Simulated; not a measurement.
# Run report: Na2BrF, single-point calculation (part 1 of 2)

System: Na2BrF (R-3m, 4 atoms in the cell).
Method: DFT, HSE06, plane waves, PAW, no spin polarisation (unnamed code).

The structure was built on a prototype by a generator; it need not be a known phase. The geometry comes from this level: r2SCAN.

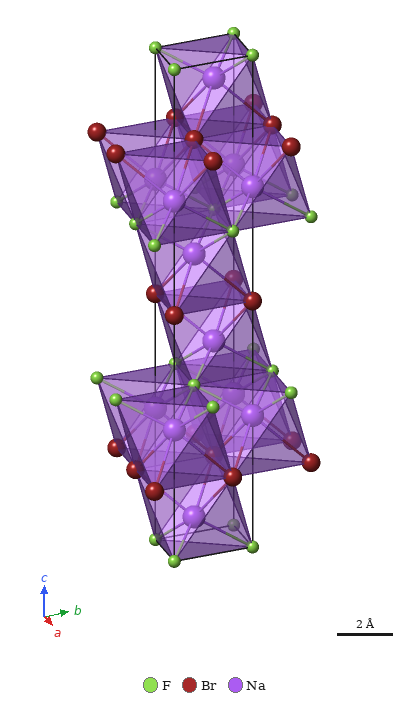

Figure 1. The structure as given in the input (polyhedral view of the cell 3 times as large as that of the calculation, set on its symmetry axes, seen at an oblique angle; polyhedra are completed across the faces of the cell).

Input
```yaml
crystal:
  lattice:
    - [1.8798687392, 1.0853427225, 6.1277263295]
    - [-1.8798687392, 1.0853427225, 6.1277263295]
    - [0.0, -2.1706854453, 6.1277263294]
  atoms:
    - { symbol: F, position: [1.0, 0.0, 0.0] }
    - { symbol: Br, position: [0.5, 0.5, 0.5] }
    - { symbol: Na, position: [0.267339086, 0.267339086, 0.267339086] }
    - { symbol: Na, position: [0.732660914, 0.732660914, 0.732660914] }
kpoints:
  mp_grid: { grid: [4, 4, 4] }
  band_path:
    path:
      - [0.0, 0.0, 0.0]
      - [0.5, 0.5, 0.5]
      - [0.8124190101, 0.1875809899, 0.5]
      - [0.5, -0.1875809899, 0.1875809899]
      - [0.5, 0.0, 0.0]
      - [0.343790495, -0.343790495, 0.0]
      - [0.656209505, 0.0, 0.343790495]
      - [0.5, 0.0, 0.5]
    npoints: 1
hamiltonian:
  xc: hse06
scf:
  occupations: { method: fixed }
  n_extra_bands: 5
output:
  forces: true
  stress: true
  eigenvalues: true
  write_density: true
  write_potential: true
  elf: true
  volumetric_format: npy
```

Command:
```bash
dft run input.yaml --threads 4 --pin off --max-ram 3686MiB --backend cpu --events-out ev --progress --plain --runs-dir out
```

What the program printed
```
Warning: output.stress: scf.convergence.dr2_threshold = 1e-7 eV (the SCF's general default) is looser than the 4e-10 eV advised for a printed stress (1e-10 eV for each atom of the cell: 4). What an SCF threshold leaves in a stress goes as its square root, and in the free energy as the threshold itself, and one threshold admits the most on a small cell: of the crystals measured, under no hybrid functional and no lock of the moments, on runs that ended without the residual-converged pass, on stresses that held no estimate of that error, the worst erred by over 100 MPa in a component at 1e-7 eV an atom and by under 5 at 1e-10. Set scf.convergence.dr2_threshold to 4e-10 eV or tighter. The threshold is an SCF's pass mark: one that does not reach it within its budget of iterations ends unconverged, or closes short of it on a stop that the run arms, and scf.convergence.dr2_threshold's page says what that costs each kind of run
Warning: output.stress: scf.exx.energy_threshold = 1e-6 eV is looser than the 4e-8 eV advised for a stress under a hybrid functional (1e-8 eV for each atom of the cell: 4). Every SCF of the exchange loop can meet its threshold on dr2 while the loop round them stops early: no threshold on dr2 bounds what that leaves in the stress. Set scf.exx.energy_threshold to 4e-8 eV or tighter. The threshold is the loop's pass mark: a loop that does not reach it within its budget of cycles ends unconverged, and scf.exx.energy_threshold's page has the law
basis.fft_grid_basis auto: the FFT boxes are laid along the combinations [[1, -1, 0], [0, 1, 0], [0, -1, 1]] of the cell's own vectors, 3.760, 6.501 and 3.760 Å long. The dense box has 27×45×27 points. Along the cell's own vectors, as sized, it would have 45×45×45, 2.78 times as many. Of the 12 symmetry operations that the crystal satisfies within crystal.symmetry.tolerance (time reversal apart; of a slab, those that keep its plane) the dense box along the cell's own vectors carries 12, and the one as laid loses 8 of those. basis.fft_grid_basis: typed keeps the cell's own vectors: state it where this run's energies or levels are differenced outside the engine with another run's, or held beside a run that keeps those vectors. Those combinations have planes normal to reciprocal vector 3, as the cell's own vectors have. Each planar average written beside output.write_density, output.write_potential has a row for each plane of the box: 27. The volumetric files lie along those combinations, not along the cell's own vectors: a cube or XSF file states them, and fields.json those of NumPy files.
scf.n_extra_bands = 5 over 16 filled bands (N_el = 32.0): the run solves 21 bands
Engine: dft, aarch64-unknown-linux-gnu
Pseudopotentials: kind: paw
Pseudopotential: F, paw, valence charge 7, recommended cutoff 420 eV (normal), F.paw
Pseudopotential: Br, paw, valence charge 7, recommended cutoff 420 eV (normal), Br.paw
Pseudopotential: Na, paw, valence charge 9, recommended cutoff 420 eV (normal), Na.paw
Functional definition: HSE06
  parameter a = 0.25
  parameter omega = 0.11/bohr
  exchange = pbe_x - a*pbe_x_sr(omega) + a*exact_x_sr(omega)
  correlation = pbe_c
davidson cushion auto → on  (no smearing: the cushion is to keep the highest requested band from converging to the state above it; pin scf.eigensolver.cushion to override)
Crystal: 4 atoms, lattice volume = 75.014 Å³
Basis set: ecut = 420 eV, 1479 PW (Γ), FFT grids on a1−a2, a2, −a2+a3, exchange–correlation on 54×90×54 points (8 copies of the dense FFT grid, shifted against one another)
Bands: 21, of which v1, the nominal top of the filled ones, is band 16 counted from 1 (15 counted from 0)
Symmetry: 12 space group operations
Space group: R-3m (ITA 166), of the structure as read, at distance tolerance 4.2e-5 Å
k-points: 13 of 64
Non-local potential: F, projectors of the file, l = 0: 2, l = 1: 2, l = 2: 1
Non-local potential: Br, projectors of the file, l = 0: 2, l = 1: 2, l = 2: 2
Non-local potential: Na, projectors of the file, l = 0: 3, l = 1: 2, l = 2: 1
PAW form: soft (Blöchl's): semilocal exchange-correlation on the pseudo side does not see the compensation charge
PAW frozen core: F, regenerated for the run's functional, and the local potential with it (the file was generated under x = pbe(κ = 0.804, μ = 0.2195149727645171), c = pbe(β = 0.06672455060314922))
PAW frozen core: Br, regenerated for the run's functional, and the local potential with it (the file was generated under x = pbe(κ = 0.804, μ = 0.2195149727645171), c = pbe(β = 0.06672455060314922))
PAW frozen core: Na, regenerated for the run's functional, and the local potential with it (the file was generated under x = pbe(κ = 0.804, μ = 0.2195149727645171), c = pbe(β = 0.06672455060314922))
PAW one-centre angular grid: F, 110 points (default); XC on 64 Gauss nodes
PAW one-centre angular grid: Br, 110 points (default); XC on 64 Gauss nodes
PAW one-centre angular grid: Na, 110 points (default); XC on 96 Gauss nodes
Initial density: superposition of atomic densities (neutral atoms: chi_scale 0, normalization atom), corrected by the library's trained network
Initial wavefunctions: pseudopotential atomic-orbital guess
Functional: x = pbe(κ = 0.804, μ = 0.2195149727645171), c = pbe(β = 0.06672455060314922), warm-up for x = pbe(κ = 0.804, μ = 0.2195149727645171) + 0.25 (exact − pbe) at short range (hse, ω = 0.20786987370883472 Å⁻¹), c = pbe(β = 0.06672455060314922); HSE06 as pw.x's `hse` composes it (authors' and Libxc's form: `xc: wpbeh`)
SCF iter   1: F=—  HF=-6569.714166 eV  |F-HF|=—  |Δ(HF+E_count)|=         —  Δρ=1.11e-3  dr2=9.60e-4  ethr=1.77e-3  ⟨swp⟩=2.0  Hψ=1855  notcnv=0
preconditioner: auto → none  [insulator: Δε(μ)=3.124 eV  Ē_g=21.043 eV  n_scr=22 (ndim 8)  ℏωp=22.7 eV  f_vac=0.048]
iter 2 solved again at ethr=1.77e-7 eV; its pass at ethr=3.00e-6 eV (dr2=5.65e-5 eV) is discarded
SCF iter   2: F=-6569.714083 eV  HF=-6569.714035 eV  |F-HF|=4.87e-5  |Δ(HF+E_count)|=   1.31e-4  Δρ=3.34e-4  dr2=5.57e-5  ethr=1.77e-7  ⟨swp⟩=2.8  Hψ=1400  notcnv=0  defer=1
SCF 1 stopped early in 2 iterations: F = -6569.714083 eV  dr2 = 5.57e-5
  greatest PAW one-centre occupation: 0.999 electrons in one spin orbital (limit 2), on the Na atom at site 3 (counted from 0), in its partial waves of l = 0
Initial density: handed on by an earlier stage of this run
Initial wavefunctions: those handed on with the density
Functional: x = pbe(κ = 0.804, μ = 0.2195149727645171) + 0.25 (exact − pbe) at short range (hse, ω = 0.20786987370883472 Å⁻¹), c = pbe(β = 0.06672455060314922); HSE06 as pw.x's `hse` composes it (authors' and Libxc's form: `xc: wpbeh`)
Exchange kernel: α = 0.2500, screened, ω = 0.2079 Å⁻¹, Wigner–Seitz truncation, v(0) = 1029.9615 eV·Å³, q-mesh 4×4×4, nearest image of the exchange supercell L = 15.04 Å, pair-density grid 24×45×24, without the augmentation charges, whose exchange is taken in its separable form by FFT convolution over the k-point mesh (the finest that the files' search goes to), smooth part of the exact exchange by density-matrix convolution
Frozen-core exchange: fock
SCF iter   1: F=—  HF=-6571.880440 eV  |F-HF|=—  |Δ(HF+E_count)|=         —  Δρ=7.04e-3  dr2=3.28e-2  ethr=1.74e-6  ⟨swp⟩=6.5  Hψ=1317  notcnv=0
preconditioner: auto → none  [insulator: Δε(μ)=4.368 eV  Ē_g=13.838 eV  n_scr=22 (ndim 8)  ℏωp=16.0 eV  f_vac=0.048]
SCF iter   2: F=—  HF=-6571.869363 eV  |F-HF|=—  |Δ(HF+E_count)|=   1.11e-2  Δρ=4.08e-3  dr2=4.90e-3  ethr=1.74e-6  ⟨swp⟩=4.1  Hψ=1041  notcnv=0
SCF iter   3: F=—  HF=-6571.873467 eV  |F-HF|=—  |Δ(HF+E_count)|=   4.10e-3  Δρ=1.50e-3  dr2=1.48e-3  ethr=1.74e-6  ⟨swp⟩=4.0  Hψ=888  notcnv=0
SCF iter   4: F=—  HF=-6571.872997 eV  |F-HF|=—  |Δ(HF+E_count)|=   4.70e-4  Δρ=4.42e-4  dr2=1.38e-4  ethr=1.74e-6  ⟨swp⟩=3.0  Hψ=744  notcnv=0
SCF iter   5: F=—  HF=-6571.873166 eV  |F-HF|=—  |Δ(HF+E_count)|=   1.69e-4  Δρ=3.37e-4  dr2=6.36e-5  ethr=3.39e-7  ⟨swp⟩=3.1  Hψ=722  notcnv=0
SCF iter   6: F=-6571.873145 eV  HF=-6571.873148 eV  |F-HF|=2.47e-6  |Δ(HF+E_count)|=   1.80e-5  Δρ=4.87e-5  dr2=1.04e-6  ethr=1.88e-7  ⟨swp⟩=3.4  Hψ=700  notcnv=0
SCF 2 stopped early in 6 iterations: F = -6571.873145 eV  dr2 = 1.04e-6
  Residual-converged pass: ⟨swp⟩=4.0  Hψ=818  notcnv=0  max |occ|·‖R‖ = 6.1e-6 eV (tolerance 6.7e-6 eV)  dr2=1.06e-6  dr2_onsite=7.30e-8  max |Δocc| = 0.0e0
hybrid outer 1: dexx = +6.154e-3 eV, tail = 2.11e-5 eV
Exchange kernel: α = 0.2500, screened, ω = 0.2079 Å⁻¹, Wigner–Seitz truncation, v(0) = 1029.9615 eV·Å³, q-mesh 4×4×4, nearest image of the exchange supercell L = 15.04 Å, pair-density grid 24×45×24, without the augmentation charges, whose exchange is taken in its separable form by FFT convolution over the k-point mesh (the finest that the files' search goes to), smooth part of the exact exchange by density-matrix convolution
Frozen-core exchange: fock
SCF iter   1: F=—  HF=-6571.873367 eV  |F-HF|=—  |Δ(HF+E_count)|=         —  Δρ=5.84e-5  dr2=1.05e-6  ethr=3.29e-7  ⟨swp⟩=3.0  Hψ=680  notcnv=0
preconditioner: auto → none  [insulator: Δε(μ)=4.421 eV  Ē_g=13.779 eV  n_scr=22 (ndim 8)  ℏωp=16.0 eV  f_vac=0.065]
SCF iter   2: F=—  HF=-6571.873366 eV  |F-HF|=—  |Δ(HF+E_count)|=   4.69e-7  Δρ=1.38e-5  dr2=7.60e-8  ethr=3.02e-9  ⟨swp⟩=3.5  Hψ=867  notcnv=0
SCF iter   3: F=—  HF=-6571.873366 eV  |F-HF|=—  |Δ(HF+E_count)|=   3.71e-7  Δρ=8.73e-6  dr2=3.54e-8  ethr=1.41e-10  ⟨swp⟩=3.8  Hψ=896  notcnv=0  defer=2
SCF iter   4: F=—  HF=-6571.873366 eV  |F-HF|=—  |Δ(HF+E_count)|=   1.86e-8  Δρ=8.07e-7  dr2=1.23e-9  ethr=1.08e-10  ⟨swp⟩=3.0  Hψ=829  notcnv=0
SCF iter   5: F=-6571.873366 eV  HF=-6571.873366 eV  |F-HF|=3.69e-10  |Δ(HF+E_count)|=   9.12e-9  Δρ=8.32e-7  dr2=3.70e-10  ethr=1.15e-12  ⟨swp⟩=4.3  Hψ=907  notcnv=0  defer=3
SCF 3 converged in 5 iterations: F = -6571.873366 eV  dr2 = 3.70e-10
  Residual-converged pass: ⟨swp⟩=2.7  Hψ=534  notcnv=0  max |occ|·‖R‖ = 6.2e-7 eV (tolerance 6.3e-7 eV)  dr2=3.71e-10  dr2_onsite=1.60e-10  max |Δocc| = 0.0e0
```

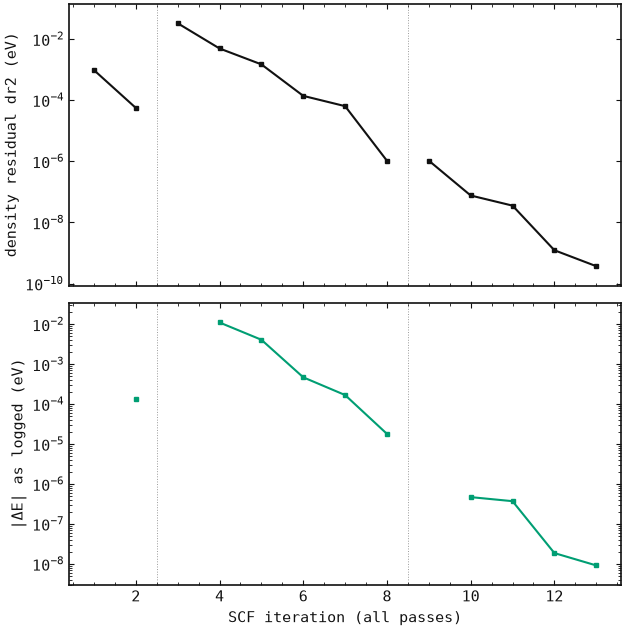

Figure 2. Convergence of the self-consistent field: density residual dr2 and size of the energy change against the SCF iteration. The run starts with a semilocal functional; after that each stretch between dotted lines is one SCF of the hybrid functional between two exact rebuilds of the exchange operator by the outer loop. Early passes are stopped at a loose threshold. The passes take 2, 6 and 5 iterations.

```
hybrid outer 2: dexx = +3.158e-7 eV, tail = 1.03e-8 eV, Δε = 2.31e-3 eV (about 5.67e-5 eV left of the loop's levels), ΔF = 1.42e-3 eV/Å (tail 3.94e-4)
NSCF: frozen V_eff on 8 k-points
hybrid SCF converged: 2 outer / 11 inner (+2 warm-up), last move |dexx| = 3.16e-7 eV, tail = 1.03e-8 eV
Stability not checked: this state was not tested for a lower state beside it, because the functional holds exact exchange (a hybrid, or Hartree-Fock), whose exchange loop this test does not read (fock_operator; see scf.lower_state_search)
Free energy (F): -6571.873366 eV
Frozen-core exchange: fock
Harris-Foulkes:  -6571.873366 eV  (|F-HF|=3.69e-10)
Internal energy: -6571.873366 eV  (E = F + TS)
E sigma→0 (E₀):  -6571.873366 eV
Fermi energy:    2.101438 eV
--- Per-component energies (eV) ---
  E_band       = -548.055544
  E_kinetic    = 587.040365
  E_local      = -3422.605834  (includes V_loc(G=0)·N_el)
  E_nonlocal   = 372.788353
  E_hartree    = 1233.621735
  E_xc         = -337.239287
  E_vxc        = -247.140219  (∫ρ·V_xc dr)
  E_exx        = -126.113000  (= α·E_x^exact, valence–valence)
  E_paw        = -2937.132965  (= ΣΔE_a)
  E_vpaw       = -53.158803  (= ΣTr[D̂ρ^β])
  E_aug_tail   = 0.001885  (compensation charges beyond the density's cutoff)
  E_ewald      = -1941.773378
  E_core_change = -0.461240  (= ΣΔE_core)
  E_smearing   = -0.000000  (= −TS)
  E_closure    = 0.000000  (closes the sum)
  Σ components = -6571.873366   (vs F -6571.873366, Δ=0.00e0)
```

The HSE06 single point behind this (4 atoms in its input) needed 33 s of wall time on 4 threads of Arm Neoverse V1, with a peak memory of 1.1 GiB. The host was shared, and the unnamed code was a development build.
